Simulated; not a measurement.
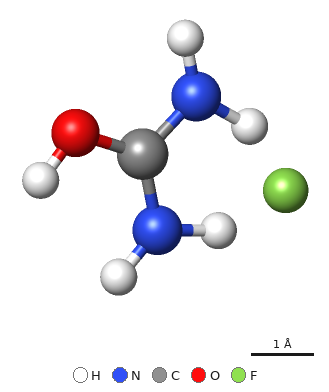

This is the input geometry for a saddle-point search of CH5FN2O. A ball-and-stick model, seen at a tilt.

The reaction that was planned forms N5–H6, H1–F7 and breaks H1–N2, H6–F7 (atoms numbered from 1 in input order).

These are results of an electronic-structure code, RKS PBE0-D4/def2-TZVP, not measurements.

Input file:
```yaml
crystal:
  periodic: [false, false, false]
  atoms:
    - {symbol: H, position_ang: [0.380849, -1.459979, 0.549586]}
    - {symbol: N, position_ang: [-0.015646, -1.122027, -0.473499]}
    - {symbol: C, position_ang: [-0.176570, 0.176500, -0.442764]}
    - {symbol: O, position_ang: [-0.619147, 0.786945, -1.541882]}
    - {symbol: N, position_ang: [0.105180, 0.819007, 0.675345]}
    - {symbol: H, position_ang: [0.469835, 0.067207, 1.433509]}
    - {symbol: F, position_ang: [0.766416, -1.207201, 1.774635]}
    - {symbol: H, position_ang: [-0.226448, -1.617682, -1.327830]}
    - {symbol: H, position_ang: [-0.701184, 1.735987, -1.396157]}
    - {symbol: H, position_ang: [0.016616, 1.821242, 0.749155]}
basis:
  gaussian: {orbitals: def2-TZVP}
hamiltonian: {xc: pbe0, dispersion: d4}
saddle:
  f_tol: 0.01
  max_steps: 50
  order_check: false
  mode_guess:
    - [0.1874, 0.0485, 0.5639]
    - [-0.0018, -0.0372, -0.0210]
    - [-0.0101, -0.1060, -0.0728]
    - [-0.0044, 0.0394, 0.0040]
    - [-0.0117, -0.0173, -0.0354]
    - [-0.1305, 0.5022, -0.1744]
    - [-0.0267, -0.4810, -0.2742]
    - [-0.0316, 0.0467, -0.0723]
    - [0.0019, 0.0376, 0.0203]
    - [0.0274, -0.0329, 0.0619]
```

Where does the saddle-point search end?

H10 moves most after the best rigid fit: 0.12 Å. By element the largest moves are H 0.12 Å, N 0.07 Å, O 0.05 Å, F 0.03 Å, C 0.01 Å. Near-neighbour distances that change, for instance: H1–F7 1.309 → 1.367 Å, H6–F7 1.352 → 1.408 Å, H1–N2 1.148 → 1.116 Å, N5–H6 1.128 → 1.102 Å. Bond angles that change, for instance: H6–N5–H10 129.9° → 126.5°, H1–N2–H8 133.0° → 130.7°. The search converged after 25 steps with a largest force component of 0.00071 eV/Å and a curvature of −3.42 eV/Å² along the mode that it followed.

The structure at the end:

```xyz
10

H     0.3866   -1.4675    0.5078
N     0.0135   -1.1101   -0.4816
C    -0.1693    0.1797   -0.4427
O    -0.5680    0.7966   -1.5542
N     0.0361    0.8132    0.6944
H     0.4165    0.0981    1.4414
F     0.7639   -1.2184    1.7982
H    -0.2271   -1.6179   -1.3134
H    -0.7886    1.7147   -1.3684
H     0.1363    1.8116    0.7185
```

After the run, drawn alike:

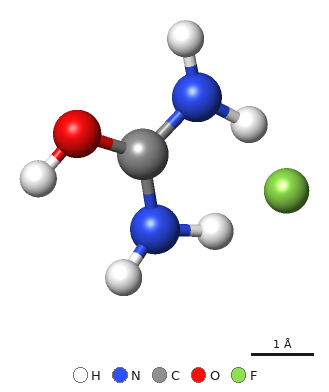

Timing: the run behind this (10 atoms in its input) took 2 min (wall time) on 4 threads (processor not recorded). The program was a development build.
